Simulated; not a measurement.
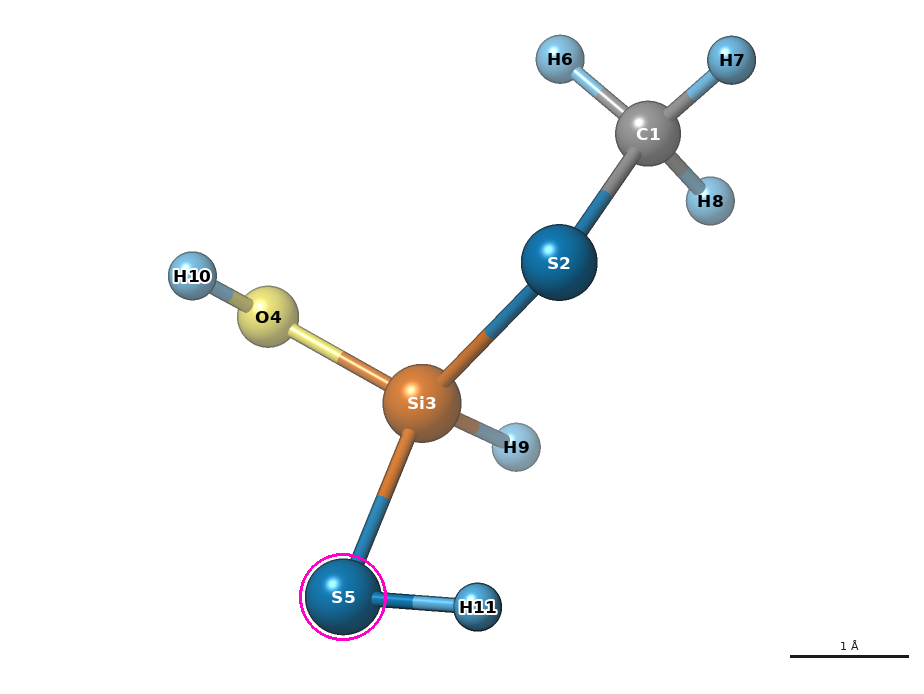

Orthographic view. Distant atoms are faded towards the background colour. The geometry was computed by an optimisation with PBE0-D4/def2-TZVP. No frequency run is at hand to confirm it as a minimum.

Name the neighbours of the circled atom.

The circled atom is S5; it is bonded to Si3, H11.

Which two atoms are farthest apart in space?

S5 and H7, 5.68 Å.

Which atom is farthest from the viewer?

H9, 1.4 Å behind the mean position.

Of C1 and S2, which is nearer the viewer?

S2; the bond to C1 points away from the viewer, so it looks shorter than its 1.82 Å.

The PBE0-D4/def2-TZVP relaxation behind this (11 atoms in its input) needed 51 s (wall time) on 4 threads of Arm Neoverse V1. The host was shared, and the program was a development build.
